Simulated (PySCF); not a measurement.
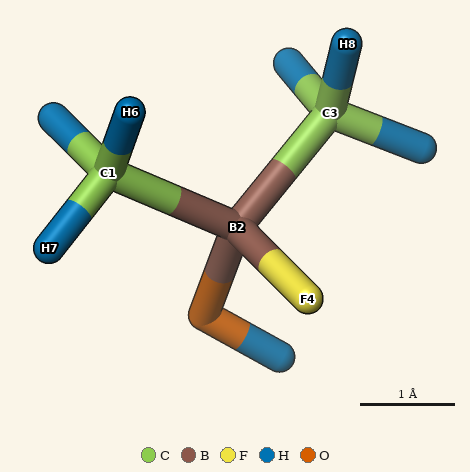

Figure 1. The starting structure (stick view, seen at a tilt; atoms are numbered from 1 in the order of the input). Bond lengths as drawn: B–C 1.64 to 1.66 Å, B–F 1.47 Å, B–O 1.48 Å, C–H 1.09 Å and H–O 0.96 Å.

Geometry relaxation of C$_{2}$H$_{7}$BFO (charge −1)

The run: geometry relaxation of C$_{2}$H$_{7}$BFO, charge −1, SMILES C[B-](C)(O)F. Method and program: PBE0-D3(BJ)/ma-def2-SVP geometry optimisation, gas phase (PySCF 2.14.0).

### Log
```
step   0  E = -279.99183029  max force = 0.012463
step   1  E = -279.99313800  max force = 0.002038
step   2  E = -279.99321312  max force = 0.000700
step   3  E = -279.99324135  max force = 0.000412
step   4  E = -279.99325237  max force = 0.000312
optimisation converged
```

### Trajectory as extended XYZ (Å, eV, eV/Å), 5 frames, from step=0 to step=4
```
12
Properties=species:S:1:pos:R:3:forces:R:3 step=0 energy=-7618.96578
C    -1.3437    0.3506   -0.0147    0.4817  -0.4690   0.0085
B    -0.1311   -0.7480    0.1157    0.1004   0.1465  -0.1236
C     1.3297   -0.1175   -0.3592   -0.6409  -0.2905   0.1740
F     0.0124   -1.1355    1.5277    0.0213  -0.0065   0.1391
H    -1.4732    0.6721   -1.0477   -0.0688   0.1738  -0.5345
H    -1.1415    1.2383    0.5864    0.1336   0.3970   0.2700
H    -2.2938   -0.0633    0.3213   -0.4658  -0.2699   0.1725
H     1.5366    0.8318    0.1368    0.1124   0.4552   0.2649
H     2.1580   -0.7905   -0.1242    0.3580  -0.3559   0.1198
H     1.3516    0.0614   -1.4353   -0.0221   0.0948  -0.5080
O    -0.4776   -1.9723   -0.6450   -0.1651   0.2780  -0.0172
H     0.1579   -2.6398   -0.3898    0.1553  -0.1537   0.0347
12
Properties=species:S:1:pos:R:3:forces:R:3 step=1 energy=-7619.00136
C    -1.3548    0.3274   -0.0883   -0.0682   0.1048   0.0231
B    -0.1263   -0.7185    0.1518   -0.0091  -0.0391   0.0913
C     1.3219   -0.1325   -0.3582    0.0931   0.0585  -0.0127
F     0.0100   -0.9674    1.6083   -0.0007   0.0422  -0.0762
H    -1.4664    0.6149   -1.1516    0.0236  -0.0421   0.0247
H    -1.1984    1.2578    0.4908   -0.0141  -0.0181  -0.0210
H    -2.3171   -0.1108    0.2385    0.0345  -0.0104   0.0049
H     1.5818    0.8181    0.1487   -0.0048  -0.0418  -0.0122
H     2.1485   -0.8430   -0.1492   -0.0413   0.0068   0.0017
H     1.3254    0.0627   -1.4483   -0.0169  -0.0158   0.0323
O    -0.4631   -2.0009   -0.4940    0.0357  -0.0946  -0.0391
H     0.2288   -2.6289   -0.2675   -0.0318   0.0495  -0.0167
12
Properties=species:S:1:pos:R:3:forces:R:3 step=2 energy=-7619.00341
C    -1.3721    0.3068   -0.0851   -0.0141   0.0360  -0.0018
B    -0.1250   -0.7215    0.1475   -0.0043  -0.0117  -0.0180
C     1.3231   -0.1051   -0.3325    0.0303   0.0177  -0.0272
F    -0.0026   -0.9996    1.5936   -0.0032  -0.0055   0.0182
H    -1.4930    0.5774   -1.1514    0.0033  -0.0197   0.0205
H    -1.2271    1.2452    0.4830   -0.0124  -0.0146  -0.0129
H    -2.3226   -0.1476    0.2535    0.0276  -0.0012  -0.0044
H     1.5722    0.8390    0.1898   -0.0110  -0.0251  -0.0011
H     2.1489   -0.8162   -0.1236   -0.0211   0.0128  -0.0060
H     1.3337    0.1016   -1.4201    0.0028  -0.0026   0.0231
O    -0.4267   -1.9938   -0.5430    0.0033   0.0088   0.0176
H     0.2812   -2.6077   -0.3316   -0.0012   0.0051  -0.0081
12
Properties=species:S:1:pos:R:3:forces:R:3 step=3 energy=-7619.00417
C    -1.3863    0.2838   -0.0908    0.0212  -0.0091   0.0017
B    -0.1206   -0.7203    0.1500   -0.0005   0.0149  -0.0102
C     1.3206   -0.0821   -0.3246   -0.0151  -0.0189  -0.0029
F     0.0003   -0.9933    1.5976   -0.0005  -0.0066   0.0073
H    -1.5124    0.5332   -1.1606   -0.0070  -0.0014  -0.0021
H    -1.2607    1.2322    0.4634   -0.0061   0.0053   0.0003
H    -2.3247   -0.1879    0.2556    0.0016  -0.0014   0.0002
H     1.5617    0.8554    0.2111   -0.0048   0.0028   0.0059
H     2.1494   -0.7908   -0.1238    0.0092   0.0054  -0.0035
H     1.3291    0.1371   -1.4087    0.0056   0.0063  -0.0033
O    -0.3976   -1.9968   -0.5413   -0.0114   0.0086   0.0062
H     0.3306   -2.5920   -0.3479    0.0079  -0.0059   0.0004
12
Properties=species:S:1:pos:R:3:forces:R:3 step=4 energy=-7619.00447
C    -1.3956    0.2634   -0.0871    0.0130  -0.0089  -0.0034
B    -0.1150   -0.7216    0.1493   -0.0018   0.0040  -0.0031
C     1.3166   -0.0617   -0.3234   -0.0095  -0.0161   0.0034
F     0.0113   -0.9989    1.5960    0.0009  -0.0023   0.0029
H    -1.5319    0.5022   -1.1580   -0.0076   0.0052  -0.0042
H    -1.2833    1.2177    0.4597   -0.0002   0.0045   0.0026
H    -2.3239   -0.2215    0.2675   -0.0033  -0.0020   0.0019
H     1.5463    0.8726    0.2227   -0.0027   0.0064   0.0031
H     2.1546   -0.7616   -0.1309    0.0119   0.0021  -0.0022
H     1.3218    0.1694   -1.4049    0.0007   0.0059  -0.0053
O    -0.3759   -1.9989   -0.5468   -0.0051   0.0043   0.0026
H     0.3643   -2.5827   -0.3641    0.0036  -0.0031   0.0017
```

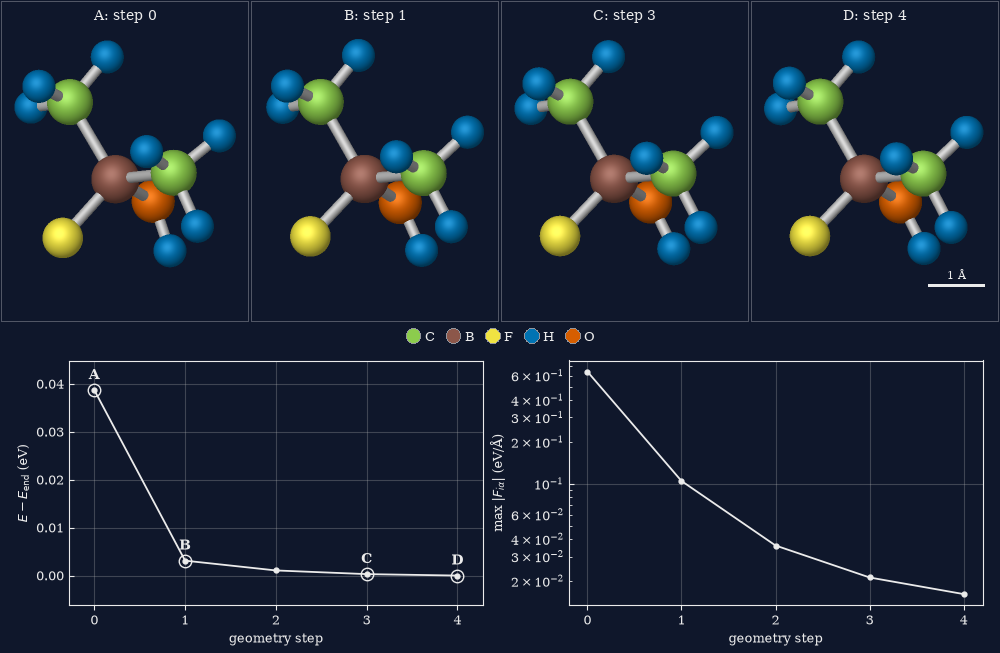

Figure 2. Frames of the relaxation (ball-and-stick view, seen at a tilt) above the curves, on which the letters mark them (steps are counted from 0).

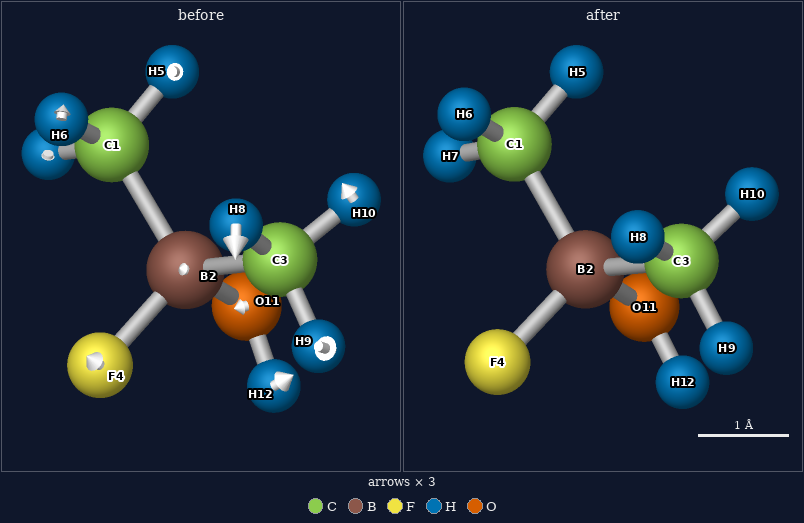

Figure 3. Before (left) and after (right) the relaxation, at one scale (ball-and-stick view, seen at a tilt). The white arrows give the displacements, magnified 3 times. The atom that moves furthest after the best rigid fit is H8 (0.14 Å). Largest moves by element: H 0.14 Å, F 0.09 Å, O 0.05 Å, B 0.03 Å, C 0.02 Å. Distances before and after: C1–H5 1.090 → 1.106 Å, B2–C3 1.660 → 1.646 Å, C1–B2 1.641 → 1.633 Å, B2–F4 1.471 → 1.478 Å. After 4 geometry steps the energy has fallen by 0.039 eV. The largest force component goes from 0.64 to 0.016 eV/Å. (Atoms are counted from 1 in the order of the input.)

This output came from the following input.

### Input
```
{"job": {"xc": "PBE0", "basis": "ma-def2-SVP", "d3": "d3bj", "grid": 1, "kind": "geom"}, "charge": -1, "multiplicity": 1}
C     -1.343688     0.350630    -0.014655
B     -0.131144    -0.747968     0.115698
C      1.329737    -0.117521    -0.359188
F      0.012422    -1.135503     1.527732
H     -1.473211     0.672074    -1.047733
H     -1.141460     1.238261     0.586386
H     -2.293839    -0.063329     0.321281
H      1.536599     0.831781     0.136837
H      2.158039    -0.790518    -0.124202
H      1.351583     0.061401    -1.435269
O     -0.477638    -1.972298    -0.645039
H      0.157875    -2.639829    -0.389766
```

The first line tells a small driver script what to run in PySCF; the rest is the geometry in Å.

Run as:
```bash
OMP_NUM_THREADS=1 python <driver script> task.json out
```

### Key numbers

```csv
quantity,value
outcome,converged
total energy,−279.993252 hartree
point group,C1
hardware,"1 CPU thread, shared host"
wall time,18 s
peak memory,0.5 GiB
```

Hardware: one thread of Arm Neoverse V2. The machine was shared with other jobs.
